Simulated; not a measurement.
Input

```
crystal:
  periodic: [false, false, false]
  atoms:
    - {symbol: F, position_ang: [0.035065, 0.120482, 0.576068]}
    - {symbol: Li, position_ang: [0.448836, -3.955934, -0.781228]}
    - {symbol: O, position_ang: [-0.055298, -2.617128, 0.214093]}
    - {symbol: Si, position_ang: [-0.439770, -1.340245, 1.021222]}
    - {symbol: H, position_ang: [-1.256264, -1.304396, 2.249214]}
basis:
  gaussian:
    orbitals: def2-TZVPD
total_charge: 1
hamiltonian:
  xc: pbe0
output: {forces: true, orbitals: {seedname: orbitals}}
```

Run with:

```sh
dft run input.yaml --threads 1 --pin off --max-ram 2610MiB --events-out events.jsonl --progress --plain --runs-dir runs
```

Geometry: BLYP-D3(BJ)/def2-SVP.

Computed with isolated molecule in a Gaussian basis; Kohn-Sham density functional theory, functional PBE0.

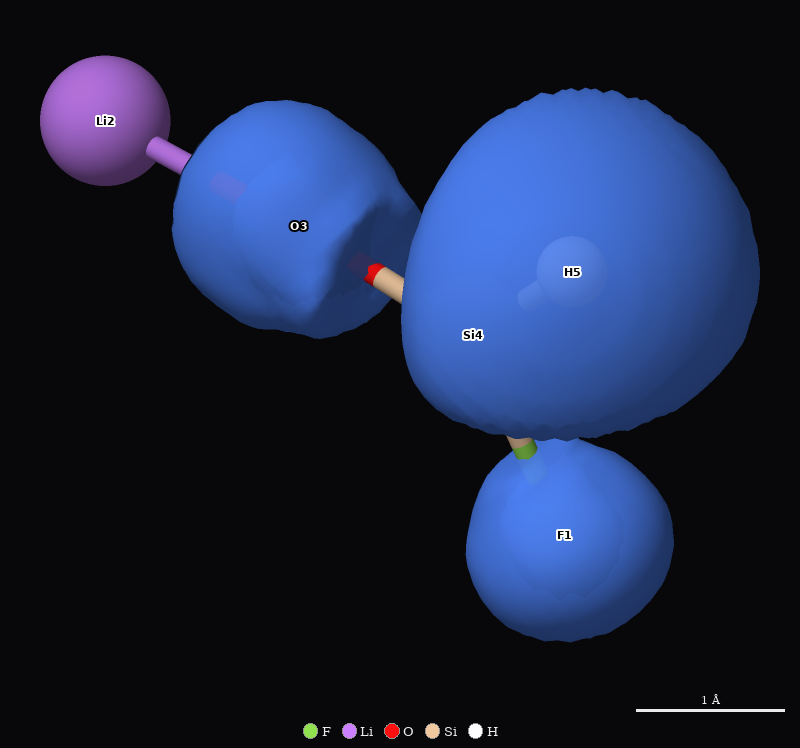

FHLiOSi (SMILES [Li][O][SiH+]F) (charge +1). Isosurface of the ELF at 0.8 (blue), seen at an oblique angle. Only the valence region is drawn (cores and ρ < 0.01 e/Å³ removed).

Q: What do the ELF domains correspond to?

A: The ELF exceeds this value in one region around a hydrogen nucleus, one region wrapped around F (its valence shell) and one region wrapped around O (its valence shell).

Values along some short contacts:
Si–O (1.56 Å): the ELF peaks at about 0.85 between the atoms: a short, strongly polar bond. Si–F (1.60 Å): the ELF peaks at about 0.85 in the valence shell of F, 0.6 Å from its nucleus, and is about 0.50 at the midpoint.

Time and hardware: the run behind this (5 atoms in its input) took 9 s (wall time) on one thread of AMD EPYC (Zen 3). The host was shared, so the time is rough. The program was a development build.
